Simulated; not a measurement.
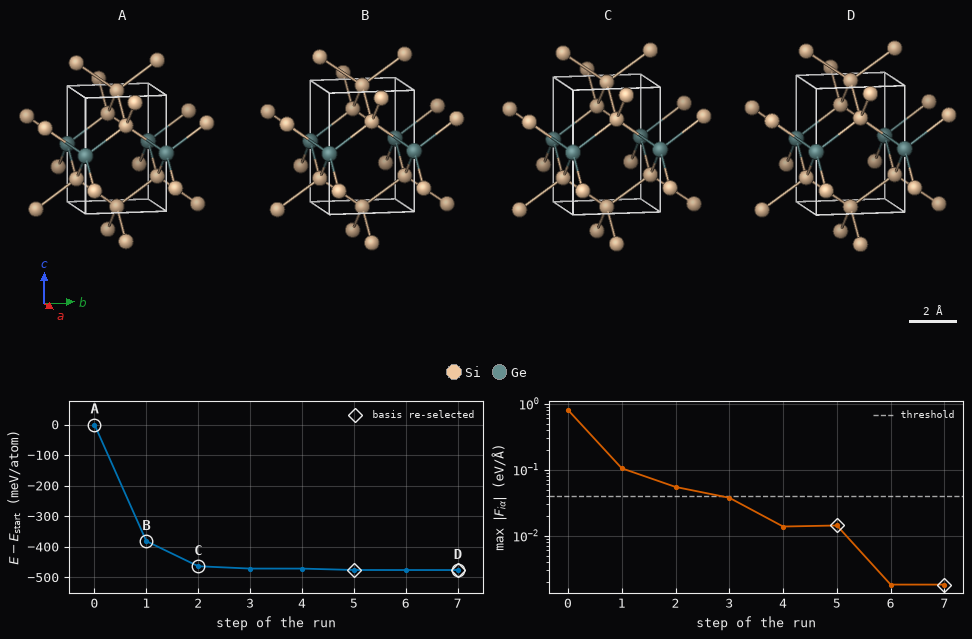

Frames of a relaxation of a crystal of Si3Ge (a generated structure, set up in P-4m2) (coarse preliminary run), marked on the history of the run. A ball-and-stick model of the cell of the calculation, seen slightly off an axis.

Computed with an electronic-structure code, DFT PBE, scalar-relativistic, plane waves, PAW.

The input:
```yaml
crystal:
  lattice:
    - [3.57971514, 0.0, 0.0]
    - [0.0, 3.57971514, 0.0]
    - [0.0, 0.0, 5.06248171]
  atoms:
    - { symbol: Si, position: [0.5, 0.5, 0.0] }
    - { symbol: Si, position: [0.0, 0.5, 0.75] }
    - { symbol: Si, position: [0.5, 0.0, 0.25] }
    - { symbol: Ge, position: [0.0, 0.0, 0.5] }
basis:
  ecutwfc: 420
kpoints:
  mp_grid: { grid: [6, 6, 4] }
hamiltonian:
  xc: pbe
scf:
  occupations: { method: gaussian, width: 0.1 }
  lower_state_search: "off"
output:
  forces: true
  stress: true
  eigenvalues: true
relax:
  adjacent_minimum: "off"
  f_tol: 0.04
  max_steps: 70
  cell: { stress_tol: 0.4 }
```

Launched with:
```bash
dft run input.yaml --threads 1 --pin off --max-ram 2560MiB --backend cpu --events-out ev --progress --plain --runs-dir out
```

### What happens along the run?

The energy falls by 476 meV per atom in 5 accepted moves (7 points after the start). Largest force component: 0.8 eV/Å at the start, 0.0018 eV/Å at the end. The pressure goes from 38.31 to 0.02 GPa. The SCF was repeated twice at an unchanged geometry on a basis and grid sized afresh for the cell, which shifted the energy by 4.5 meV per atom at most. The largest moves relative to the cell, 0.033 Å, are those of Si2 and Si3. Si2 goes along +c. Ge stays in place. The volume changes by +30.5 %, with a = b 3.580 → 3.916 Å (+9.4 %), c 5.062 → 5.521 Å (+9.1 %). Some distances before and after: Si2–Ge4 2.192 → 2.415 Å, Si1–Si2 2.192 → 2.377 Å. The space group stays P-4m2 (No. 115). Cost: 32 s on 1 thread of Intel(R) Xeon(R) Platinum 8259CL CPU @ 2.50GHz (Skylake/Cascade Lake), on a shared host, peak memory 0.41 GiB. Energy changes below include the shifts from bases selected anew. From step 0 to 1: Si atoms move most (0.03 Å), volume +15.2 %, energy −382 meV per atom. From step 1 to 2: volume +8.8 %, energy −82.1 meV per atom. From step 2 to 7: volume +4.1 %, energy −12.4 meV per atom.

| step | E − E(0), meV/atom | largest force component, eV/Å | pressure, GPa | volume, Å³/atom | note |
| --- | --- | --- | --- | --- | --- |
| 0 | 0.00 | 0.8046 | 38.31 | 16.218 |  |
| 1 | -381.60 | 0.1051 | 13.30 | 18.681 |  |
| 2 | -463.66 | 0.0548 | 3.41 | 20.322 |  |
| 3 | -471.29 | 0.0376 | -0.40 | 21.185 |  |
| 4 | -471.37 | 0.0138 | -0.01 | 21.089 |  |
| 5 | -475.92 | 0.0143 | 0.32 | 21.089 | same geometry, new basis |
| 6 | -476.08 | 0.0018 | 0.02 | 21.166 |  |
| 7 | -476.10 | 0.0018 | 0.02 | 21.166 | same geometry, new basis |
